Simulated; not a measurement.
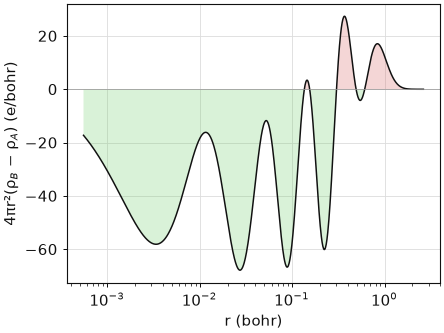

Two nuclei with the same 75 electrons, [Xe] 4f14 5d7 (high spin), were computed: Bh³²⁺; Pa¹⁶⁺. Method: scalar-relativistic Kohn-Sham, r2SCAN, spin-polarised, spherical densities, finite nucleus; computed with the in-house radial solver.

The plot shows the radial density of run B less that of run A; on the logarithmic r axis, areas aren't charges.

> Which run is A and which is B? Where does the charge move?

A is Bh³²⁺; B is Pa¹⁶⁺. B holds 11 electrons more than A where the difference is positive (most at r = 0.37 bohr) and 11 electrons fewer where it is negative (most at r = 0.027 bohr), with no net change. The larger nuclear charge draws every shell in.

Run times: of two timed runs behind this, the shorter took 0.22 s of wall time and the longer 0.23 s, on one thread (processor not recorded).
